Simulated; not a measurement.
# What other settings do to the phonons of Li(110) slab, 3 layers

Wanted: the effect of changed and faulty phonon settings on Li(110) slab, 3 layers.

Program: an electronic-structure code. Level of theory: DFT PBE, scalar-relativistic, plane waves, PAW. Results are calculated unless marked as measured.

### Step 1. The starting structure

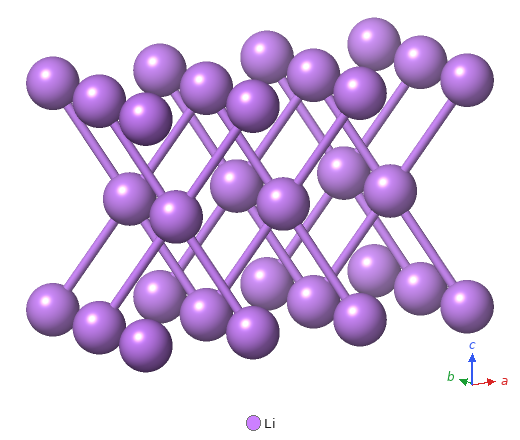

The cell as given, slightly off an axis (lithium purple). 3×2×1 cells are drawn. Bonds to atoms that aren't drawn are left out. Some periodic images of atoms are drawn too.

The cell holds 3 atoms: 3 Li. Its edges and angles: a = 3.040 Å, b = 3.040 Å, c = 33.671 Å, α = 90.0°, β = 90.0°, γ = 65.1°. Vacuum lies along c.

As a file:

```cif
data_structure
_symmetry_space_group_name_H-M 'P 1'
_symmetry_Int_Tables_number 1
_cell_length_a 3.0405
_cell_length_b 3.0405
_cell_length_c 33.6712
_cell_angle_alpha 90.000
_cell_angle_beta 90.000
_cell_angle_gamma 65.086
_cell_volume 282.30
loop_
_atom_site_label
_atom_site_type_symbol
_atom_site_fract_x
_atom_site_fract_y
_atom_site_fract_z
_atom_site_occupancy
Li1 Li 0.00000 0.00000 0.19627 1
Li2 Li 0.50000 0.50000 0.26633 1
Li3 Li 0.00000 0.00000 0.33640 1
```

### Step 2. Linear response at the zone centre

The cell comes from relaxations at this level that are not shown. The zone centre comes first: it holds the modes that light can see, as far as symmetry allows. No field response is asked, since the mesh shows no gap.

The input, input.yaml:

```yaml
crystal:
  lattice:
    - [1.6355579843, 2.563085382, 0.0]
    - [-1.6355579843, 2.563085382, 0.0]
    - [0.0, 0.0, 33.6711858045]
  atoms:
    - { symbol: Li, position: [0.0, 0.0, 0.1962719329] }
    - { symbol: Li, position: [0.5, 0.5, 0.266334695] }
    - { symbol: Li, position: [0.0, 0.0, 0.3363974571] }
  periodic: [true, true, false]
kpoints:
  mp_grid: { grid: [12, 12, 1] }
hamiltonian:
  xc: pbe
scf:
  occupations: { method: methfessel_paxton, width: 0.15 }
output:
  eigenvalues: true
phonons:
  method: dfpt
```

Started as:

```console
> dft run input.yaml --threads 8 --pin off --max-ram 14336MiB --backend cpu --events-out ev --progress --plain --runs-dir out
```

Numbers of over 12 decimals in the logs are rounded to 6 here.

Log:

```text
Warning: crystal.symmetry: narrowed to the stabiliser of the run's FFT grids — unitary ops 8 → 4. A phonons.method: dfpt run fills in the rows of the dynamical matrix that it does not solve by its symmetry operations, which is exact only for operations that map its FFT grids onto themselves: filled in by any other, the frequencies could depend on the order in which like atoms are typed, or, by more than the grids' own error, on where the crystal sits among the grids' points. Excluded: 4 operations. The run can therefore solve more perturbations, solve them on more k-points, or both, and cost more. [rest of the remark cut]
Engine: dft, x86_64-unknown-linux-gnu
Pseudopotentials: kind: paw
Pseudopotential: Li, paw, valence charge 3, recommended cutoff 420 eV (normal), Li.paw
Functional definition: PBE
  parameter kappa = 0.804
  parameter beta = 0.066725
  exchange = pbe_x(kappa = kappa, mu = beta*pi^2/3)
  correlation = pbe_c(beta = beta)
Crystal: 3 atoms, lattice volume = 282.304 Å³
Basis set: ecut = 420 eV, 5461 PW (Γ), exchange–correlation on 48×48×480 points (8 copies of the dense FFT grid, shifted against one another)
Bands: 9, of which v1, the nominal top of the filled ones, is band 5 counted from 1 (4 counted from 0)
Symmetry: 8 space group operations
k-points: 43 of 144 (irreducible under 4 space group operations)
Non-local potential: Li, projectors of the file, l = 0: 3, l = 1: 2, l = 2: 1
PAW form: soft (Blöchl's): semilocal exchange-correlation on the pseudo side does not see the compensation charge
PAW one-centre angular grid: Li, 110 points (default); XC on 64 Gauss nodes
Initial density: superposition of atomic densities (neutral atoms: chi_scale 0, normalization atom), corrected by the library's trained network
Initial wavefunctions: pseudopotential atomic-orbital guess
Functional: x = pbe(κ = 0.804, μ = 0.219515), c = pbe(β = 0.066725)
SCF iter   1: F=—  HF=-613.549295 eV  |F-HF|=—  |Δ(HF+E_count)|=         —  Δρ=3.59e-4  dr2=1.15e-3  ethr=1.77e-3  ⟨swp⟩=8.4  Hψ=3569  notcnv=0
preconditioner: auto → LDOS  [metal: Δε(μ)=0.060 eV  Ē_g=4.087 eV  σ=0.150 eV  W_gap=0.33  n_scr=16 (ndim 8)  ℏωp=3.8 eV  f_vac=0.696  D(μ)=1.27/eV (n_scr^D=8)  β→1.0]
SCF iter   2: F=—  HF=-613.549100 eV  |F-HF|=—  |Δ(HF+E_count)|=   1.96e-4  S|Δr|=    0.00e0  Δρ=1.05e-4  dr2=1.35e-4  ethr=1.28e-5  ⟨swp⟩=1.8  Hψ=852  notcnv=0  defer=1
SCF iter   3: F=—  HF=-613.549120 eV  |F-HF|=—  |Δ(HF+E_count)|=   2.09e-5  S|Δr|=    0.00e0  Δρ=2.48e-5  dr2=1.17e-5  ethr=1.50e-6  ⟨swp⟩=1.8  Hψ=436  notcnv=0  defer=1
SCF iter   4: F=—  HF=-613.549120 eV  |F-HF|=—  |Δ(HF+E_count)|=   2.59e-8  S|Δr|=    0.00e0  Δρ=7.95e-6  dr2=4.60e-7  ethr=1.30e-7  ⟨swp⟩=1.3  Hψ=391  notcnv=0  defer=1
SCF iter   5: F=—  HF=-613.549119 eV  |F-HF|=—  |Δ(HF+E_count)|=   1.44e-6  S|Δr|=    0.00e0  Δρ=1.43e-6  dr2=9.63e-9  ethr=5.11e-9  ⟨swp⟩=2.0  Hψ=457  notcnv=0  defer=1
SCF iter   6: F=—  HF=-613.549119 eV  |F-HF|=—  |Δ(HF+E_count)|=   2.88e-8  S|Δr|=    0.00e0  Δρ=1.69e-7  dr2=2.92e-10  ethr=1.07e-10  ⟨swp⟩=2.1  Hψ=488  notcnv=0  defer=1
SCF iter   7: F=-613.549119 eV  HF=-613.549119 eV  |F-HF|=9.61e-11  |Δ(HF+E_count)|=  4.11e-10  S|Δr|=    0.00e0  Δρ=2.31e-8  dr2=3.64e-12  ethr=1.00e-12  ⟨swp⟩=7.0  Hψ=2209  notcnv=0
the search or the solves at the SCF's close seem to have found levels that the self-consistency loop had missed (the run counts 1). By its estimate they hold under 1e-12 electrons; where the run keeps them, the occupations were computed again with them
SCF 1 converged in 7 iterations: F = -613.549119 eV  dr2 = 3.64e-12
  greatest PAW one-centre occupation: 1.000 electrons in one spin orbital (limit 2), on the Li atom at site 2 (counted from 0), in its partial waves of l = 0
DFPT response loops at Γ: preconditioner auto → none (partly filled bands, converged f_vac=0.692); β = 0.50; Broyden in place of MSR1
SCF converged after 7 iterations
Stability not checked: this state was not tested for a lower state beside it, because cold or Methfessel-Paxton smearing, or corrected tetrahedra, fill the levels in a way that the test cannot read (fill_not_monotonic; see scf.lower_state_search)
Free energy (F): -613.549119 eV
Harris-Foulkes:  -613.549119 eV  (|F-HF|=9.61e-11)
Internal energy: -613.551172 eV  (E = F + TS)
E sigma→0 (E₀):  -613.549632 eV
Entropy (-TS):   0.002053 eV (0.684 meV/atom)
Fermi energy:    -3.350075 eV
--- Per-component energies (eV) ---
  E_band       = -314.209577
  E_kinetic    = 63.069295
  E_local      = -5763.537962  (includes V_loc(G=0)·N_el)
  E_nonlocal   = -99.752492
  E_hartree    = 2780.986198
  E_xc         = -29.618496
  E_vxc        = -38.105328  (∫ρ·V_xc dr)
  E_paw        = -63.008846  (= ΣΔE_a)
  E_vpaw       = -37.855426  (= ΣTr[D̂ρ^β])
  E_aug_tail   = 0.000045  (compensation charges beyond the density's cutoff)
  E_ewald      = 2498.311086
  E_smearing   = 0.002053  (= −TS)
  E_closure    = 0.000000  (closes the sum)
  Σ components = -613.549119   (vs F -613.549119, Δ=0.00e0)
--- Band table (eV; the first three rows and the last of 43) ---
  k-point 0: bands = ["-50.2209", "-50.2207", "-49.7777", "-6.6017", "-5.5701", "-3.9486", "-2.9566", "-0.4286", "-0.1891"]
  k-point 1: bands = ["-50.2203", "-50.2201", "-49.7771", "-6.5000", "-5.4669", "-3.8353", "-2.8211", "-0.3079", "-0.0540"]
  k-point 2: bands = ["-50.2186", "-50.2185", "-49.7755", "-6.1949", "-5.1594", "-3.5012", "-2.4151", "0.0417", "0.3506"]
  k-point 42: bands = ["-50.2083", "-50.2081", "-49.7650", "-3.2265", "-2.0242", "-0.5153", "0.0793", "0.2324", "1.5686"]
--- Phonons (Γ-DFPT): 9 representative perturbations + reference, on 43 of 144 k-points (Σ response iterations 30) ---
  ASR residual: 1.626e-5 → 0.000e0 eV/Å²; symmetrization residual: 4.549e-7 eV/Å²
  The last average, over the group as it would stand without the narrowing to the FFT grids, took up to 4.444e-7 eV/Å² of the zone centre's force constants
  ASR residual per site (eV/Å²): 1.11e-5 1.63e-5 8.14e-6
  Γ frequencies (cm⁻¹): -62.56 -37.59 0.00 0.00 0.00 107.69 182.48 185.43 303.93
  non-analytic LO–TO correction: not included (Born effective charges unavailable; polar crystals: no LO–TO splitting at Γ)
```

Elapsed: 8.8 s, on 8 threads of Intel Xeon Platinum 8488C (Sapphire Rapids), shared host; peak memory 0.92 GiB.

Reading the cycles: dr2 is the Hartree energy of the density residual (eV), the measure of convergence; HF is the Harris–Foulkes estimate of the energy, which meets the free energy F at convergence.

Numbers from this step:

| Item | Value |
| --- | --- |
| gap on the k-mesh | 0 eV |
| sum-rule residual before enforcement | 1.63e-5 eV/Å² |
| point group | mmm |
| area per atom | 2.795 Å² |
| highest optical mode at the zone centre (no LO-TO term) | 303.9 cm⁻¹ |
| lowest optical zone-centre mode | -62.56 cm⁻¹ |

Patterns of degenerate modes are one choice out of their space. Modes at Γ (negative means imaginary):

| mode | frequency (cm⁻¹) | symmetry |
| --- | --- | --- |
| 1 | -62.6 | B2u |
| 2 | -37.6 | B3g |
| 3 | 0.0 | acoustic |
| 4 | 0.0 | acoustic |
| 5 | 0.0 | acoustic |
| 6 | 107.7 | B2g |
| 7 | 182.5 | Ag |
| 8 | 185.4 | B3u |
| 9 | 303.9 | B1u |

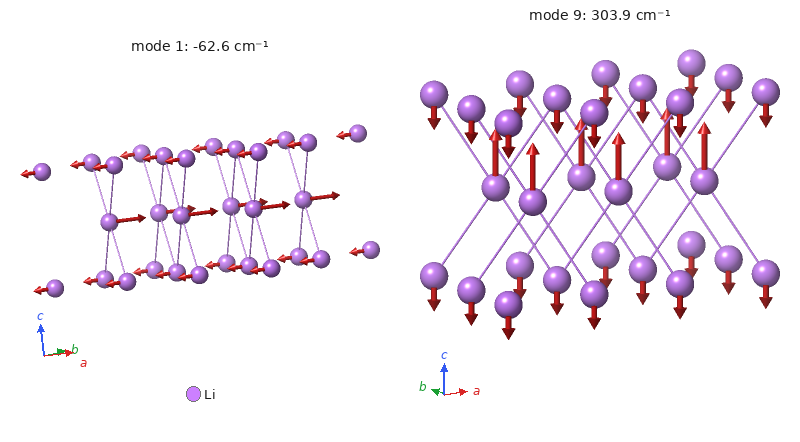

Displacement patterns of modes 1 and 9 at Γ; arrows are exaggerated. Bonds to atoms that aren't drawn are left out. 3×2×1 cells are drawn. Some periodic images of atoms are drawn too.

Before it was imposed, the acoustic sum rule was missed by 1.6e-5 eV/Å². Small misses are needed for a sound result but don't prove that mesh and cutoff are converged. The lowest optical mode is imaginary, 62.6i cm⁻¹, so the energy falls along it.

### Step 3. The dispersion

Stability and thermal properties need the whole zone. Linear response on a 4×4×1 q mesh gives force constants as far as a supercell of that size would.

Edit input.yaml of step 2 so:

```diff
@@ -20 +20,6 @@
   method: dfpt
+  qmesh: [4, 4, 1]
+  temperatures: { t_max: 1000, t_step: 50 }
+  qpath:
+    path: [[0.0, 0.0, 0.0], [0.5, 0.5, 0.0], [0.64820047, 0.35179953, 0.0]]
+    npoints: 10
```

Log:

```text
[...]
Crystal: 3 atoms, lattice volume = 282.304 Å³
Basis set: ecut = 420 eV, 5461 PW (Γ), exchange–correlation on 48×48×480 points (8 copies of the dense FFT grid, shifted against one another)
Bands: 9, of which v1, the nominal top of the filled ones, is band 5 counted from 1 (4 counted from 0)
[... 1 set-up line as in the run before ...]
k-points: 43 of 144 (irreducible under 4 space group operations)
[...]
SCF iter   1: F=—  HF=-613.549295 eV  |F-HF|=—  |Δ(HF+E_count)|=         —  Δρ=3.59e-4  dr2=1.15e-3  ethr=1.77e-3  ⟨swp⟩=8.4  Hψ=3569  notcnv=0
[...]
SCF iter   7: F=-613.549119 eV  HF=-613.549119 eV  |F-HF|=9.61e-11  |Δ(HF+E_count)|=  4.11e-10  S|Δr|=    0.00e0  Δρ=2.31e-8  dr2=3.64e-12  ethr=1.00e-12  ⟨swp⟩=7.0  Hψ=2209  notcnv=0
[...]
SCF 1 converged in 7 iterations: F = -613.549119 eV  dr2 = 3.64e-12
[...]
phonons: the bands overlap, so this run is a metal and interpolates without the dipole-dipole term. If the crystal is really an insulator or semiconductor, its LO-TO splitting is missing
NSCF: frozen V_eff on 43 k-points
WARN: eigensolver did not converge in 4 slots of this pass, the one above among them; of largest residual over every band (k=34): 1 band(s) unlocked (lowest unlocked band 8, counted from 0; max residual 9.27e-6 eV among the unlocked bands, 9.27e-6 eV over every band); of lowest unlocked band (k=4): band 8
[...]
DFPT response loops at q = (0, 0, 0) (fractional): preconditioner auto → none (partly filled bands, converged f_vac=0.692); β = 0.50; Broyden in place of MSR1
[...]
SCF converged after 7 iterations
[...]
Free energy (F): -613.549119 eV
[...]
Internal energy: -613.551172 eV  (E = F + TS)
E sigma→0 (E₀):  -613.549632 eV
Entropy (-TS):   0.002053 eV (0.684 meV/atom)
Fermi energy:    -3.350075 eV
[...]
--- Band table (eV; the first three rows and the last of 43) ---
[...]
--- Phonons (Γ-DFPT): 9 representative perturbations + reference (Σ response iterations 30) ---
  ASR residual: 1.682e-5 → 0.000e0 eV/Å²; symmetrization residual: 2.941e-7 eV/Å²
[...]
ASR residual per site (eV/Å²): 1.06e-5 1.68e-5 8.57e-6
  Γ frequencies (cm⁻¹): -62.56 -37.59 0.00 0.00 0.00 107.69 182.48 185.43 303.93
--- Phonons (arbitrary-q DFPT): 7 irreducible q on the 4×4×1 mesh ---
  q = [0.0000, 0.0000, 0.0000] (star 1, of the zone-centre solve; hermiticity 3.74e-7, symmetrization 8.62e-14, taken by the last average 2.84e-7): -62.56 -37.59 -0.00 0.00 0.00 107.69 182.48 185.43 303.93
  q = [0.0000, 0.2500, 0.0000] (star 4, 9 solved perturbations on 144 of 144 k-point pairs: no pair is spared here; hermiticity 6.10e-7, symmetrization 1.79e-9, taken by the last average 5.83e-6): 64.27 71.13 115.42 123.07 152.55 201.55 226.65 270.21 300.21
[...]
sum rule: each row above includes the acoustic sum rule's correction from the zone centre's row sums; it moved no ω² by more than (0.81 cm⁻¹)²
  mesh force constants: q→R imaginary residual 2.82e-18; ASR residual 1.682e-5 → 0.000e0 eV/Å²; symmetrization residual 8.882e-16 eV/Å²
  interpolated dispersion: 21 rows × 9 modes
  density of states and harmonic sums: on the 24×24×1 q-mesh, interpolated from the force constants of a 4×4×1 supercell (no non-analytic term)
  largest difference from the sums on the solved wave vectors: F 6.45e-2 eV, S 8.49e-5 and C_V 2.05e-5 eV/K
  zero-point energy: 0.112468 eV/cell   skipped modes (ω ≤ 0): 50, of them read as no rigid motion or as one in doubt: 47 (2.587e-1 modes/cell left out, lowest -62.56 cm⁻¹)   left out of the sums: 2.93e-2 of the cell's modes: C_V's classical limit lies that fraction below 3 k_B per atom; for a crystal, a wire or a layer, F and S can be off by more, and a phonons.interpolated_qmesh denser along its periods is the remedy for the sampling
```

Run time: 99 s. Hardware: 8 threads; peak memory 1.3 GiB.

Numbers from this step:

| Property | Result |
| --- | --- |
| sum-rule residual before enforcement | 1.68e-5 eV/Å² |
| lowest frequency on the path | -62.56 cm⁻¹ |
| highest frequency on the path or at a solved wavevector | 325.2 cm⁻¹ |
| lowest mode on the q mesh (acoustic modes at Γ apart) | -62.56 cm⁻¹ |

Frequencies (cm⁻¹) solved at each irreducible wavevector; negative means imaginary. Frequencies by wavevector, by row:

| q in reciprocal lattice units | star | mode 1 | mode 2 | mode 3 | mode 4 | mode 5 | mode 6 | mode 7 | mode 8 | mode 9 |
| --- | --- | --- | --- | --- | --- | --- | --- | --- | --- | --- |
| 0 0 0 | 1 | -62.6 | -37.6 | 0 | 0 | 0 | 107.7 | 182.5 | 185.4 | 303.9 |
| 0 0.25 0 | 4 | 64.3 | 71.1 | 115.4 | 123.1 | 152.6 | 201.6 | 226.7 | 270.2 | 300.2 |
| 0 -0.5 0 | 2 | 93.3 | 118.5 | 150.8 | 189.2 | 203.6 | 240.8 | 297.7 | 315.8 | 320.6 |
| 0.25 0.25 0 | 2 | -46.7 | 130.2 | 173.5 | 178.6 | 199.3 | 218.1 | 233.1 | 248.8 | 309.8 |
| 0.25 -0.5 0 | 4 | 107.8 | 122 | 217.8 | 229.8 | 247.8 | 287 | 292.7 | 305.5 | 315.4 |
| 0.25 -0.25 0 | 2 | 115.8 | 174.8 | 214.6 | 214.7 | 242.1 | 243.3 | 252 | 306.4 | 308.2 |
| -0.5 -0.5 0 | 1 | -44 | 176.4 | 184.6 | 229.4 | 295.9 | 302.9 | 312.8 | 319.6 | 325.2 |

Symmetry leaves 7 wavevectors to solve. The lowest mode among them, the acoustic zeros apart, lies at Γ and is imaginary, 62.6i cm⁻¹, so the energy falls along it.

### Step 4. Test: finite displacements in a 5×5×3 supercell

The change under test: finite displacements in a 5×5×3 supercell. Against the base run the input also has a cap on SCF iterations.

Edit input.yaml of step 3 so:

```diff
@@ -16,2 +16,3 @@
   occupations: { method: methfessel_paxton, width: 0.15 }
+  max_iter: 70
 output:
@@ -19,4 +20,4 @@
 phonons:
-  method: dfpt
-  qmesh: [4, 4, 1]
+  method: fd
+  supercell: [5, 5, 3]
   temperatures: { t_max: 1000, t_step: 50 }
```

Log:

```text
Error: 2 input errors — fix all and re-run
  1. invalid value for `phonons.supercell`: axis 0: the count 5 must divide kpoints.mp_grid.grid dimension 12 — the displaced supercells solve the k-mesh folded onto them, whose points must be the deck's own; the next dimension that the batch's repeats divide is 15
  2. invalid value for `phonons.supercell`: axis 1: the count 5 must divide kpoints.mp_grid.grid dimension 12 — the displaced supercells solve the k-mesh folded onto them, whose points must be the deck's own; the next dimension that the batch's repeats divide is 15
```

Elapsed: 0.02 s, on 8 threads; peak memory 0.045 GiB.

The program refused the input before any cycle.

The program's message: “Error: 2 input errors — fix all and re-run
  1. invalid value for `phonons.supercell`: axis 0: the count 5 must divide kpoints.mp_grid.grid dimension 12 — the displaced supercells solve the k-mesh fol …”

The fault put into the input: a supercell that doesn't divide the k mesh.

### Step 5. Test: response accuracy high

The change under test: response accuracy high. The key sets when the response loops end. Against the base run the input also has a 2×2×1 q mesh.

Edit input.yaml of step 4 so:

```diff
@@ -16,3 +16,2 @@
   occupations: { method: methfessel_paxton, width: 0.15 }
-  max_iter: 70
 output:
@@ -20,4 +19,4 @@
 phonons:
-  method: fd
-  supercell: [5, 5, 3]
+  method: dfpt
+  qmesh: [2, 2, 1]
   temperatures: { t_max: 1000, t_step: 50 }
@@ -26 +25,2 @@
     npoints: 10
+  response_accuracy: high
```

Log:

```text
[...]
Crystal: 3 atoms, lattice volume = 282.304 Å³
Basis set: ecut = 420 eV, 5461 PW (Γ), exchange–correlation on 48×48×480 points (8 copies of the dense FFT grid, shifted against one another)
Bands: 9, of which v1, the nominal top of the filled ones, is band 5 counted from 1 (4 counted from 0)
[... 1 set-up line as in the run before ...]
k-points: 43 of 144 (irreducible under 4 space group operations)
[...]
SCF iter   1: F=—  HF=-613.549295 eV  |F-HF|=—  |Δ(HF+E_count)|=         —  Δρ=3.59e-4  dr2=1.15e-3  ethr=1.77e-3  ⟨swp⟩=8.4  Hψ=3569  notcnv=0
[...]
SCF iter   7: F=-613.549119 eV  HF=-613.549119 eV  |F-HF|=9.61e-11  |Δ(HF+E_count)|=  4.11e-10  S|Δr|=    0.00e0  Δρ=2.31e-8  dr2=3.64e-12  ethr=1.00e-12  ⟨swp⟩=7.0  Hψ=2209  notcnv=0
[...]
SCF 1 converged in 7 iterations: F = -613.549119 eV  dr2 = 3.64e-12
[...]
SCF converged after 7 iterations
[...]
Free energy (F): -613.549119 eV
[...]
Internal energy: -613.551172 eV  (E = F + TS)
E sigma→0 (E₀):  -613.549632 eV
Entropy (-TS):   0.002053 eV (0.684 meV/atom)
Fermi energy:    -3.350075 eV
[...]
--- Band table (eV; the first three rows and the last of 43) ---
[...]
ASR residual: 1.645e-5 → 0.000e0 eV/Å²; symmetrization residual: 8.104e-9 eV/Å²
[...]
ASR residual per site (eV/Å²): 9.60e-6 1.64e-5 8.17e-6
  Γ frequencies (cm⁻¹): -62.56 -37.59 0.00 0.00 0.00 107.69 182.48 185.43 303.93
--- Phonons (arbitrary-q DFPT): 3 irreducible q on the 2×2×1 mesh ---
[...]
interpolated dispersion: 21 rows × 9 modes
[...]
```

The job ended after 34 s (8 threads; peak memory 1.1 GiB; 4 min of CPU time).

Numbers from this step:

```
sum-rule residual before enforcement : 1.64e-5 eV/Å²
```

Frequencies (cm⁻¹) solved at each irreducible wavevector; negative means imaginary. Frequencies by wavevector, by row:

| q in reciprocal lattice units | star | mode 1 | mode 2 | mode 3 | mode 4 | mode 5 | mode 6 | mode 7 | mode 8 | mode 9 |
| --- | --- | --- | --- | --- | --- | --- | --- | --- | --- | --- |
| 0 0 0 | 1 | -62.6 | -37.6 | 0 | 0 | 0 | 107.7 | 182.5 | 185.4 | 303.9 |
| 0 -0.5 0 | 2 | 93.3 | 118.5 | 150.8 | 189.2 | 203.6 | 240.8 | 297.7 | 315.8 | 320.6 |
| -0.5 -0.5 0 | 1 | -44 | 176.4 | 184.6 | 229.4 | 295.9 | 302.9 | 312.8 | 319.6 | 325.2 |

Patterns of degenerate modes are one choice out of their space. Modes at Γ (negative means imaginary):

| mode | frequency (cm⁻¹) | symmetry |
| --- | --- | --- |
| 1 | -62.6 | B2u |
| 2 | -37.6 | B3g |
| 3 | 0.0 | acoustic |
| 4 | 0.0 | acoustic |
| 5 | 0.0 | acoustic |
| 6 | 107.7 | B2g |
| 7 | 182.5 | Ag |
| 8 | 185.4 | B3u |
| 9 | 303.9 | B1u |

With response accuracy high the modes at Γ move by less than 0.1 cm⁻¹.

### Step 6. Results

```json
{"highest optical mode at the zone centre (no LO-TO term), base": "304 cm⁻¹", "lowest optical zone-centre mode, base": "-62.6 cm⁻¹", "highest optical mode at the zone centre (no LO-TO term), response accuracy high": "304 cm⁻¹", "lowest optical zone-centre mode, response accuracy high": "-62.6 cm⁻¹"}
```

With finite displacements in a 5×5×3 supercell the run was refused at the start: a supercell that doesn't divide the k mesh. With response accuracy high the modes at Γ move by less than 0.1 cm⁻¹. The base run itself has imaginary modes: it ran to its end, but the structure is not a minimum. With no gap, or one that is small against the smearing, the frequencies hang on the k mesh and the smearing, most of all near Kohn anomalies. In a sheet or slab the interpolated bending branch near Γ is rough, since the rotational sum rule isn't imposed. A phonon run warned that its eigensolver left some bands unconverged in a pass. The starting cell was built on a prototype and not taken from a measurement. These are harmonic frequencies at zero temperature: anharmonic shifts, linewidths and thermal expansion are left out.

[Logs are printed without paths, hosts, clocks, repeated set-up lines and the standing remarks that a program may print on its own settings, such as how far it seeks lower states.]

[Hosts, paths, dates, database ids (printed as entryN), source tags and the programs' standing remarks are cut or masked in the printed files.]
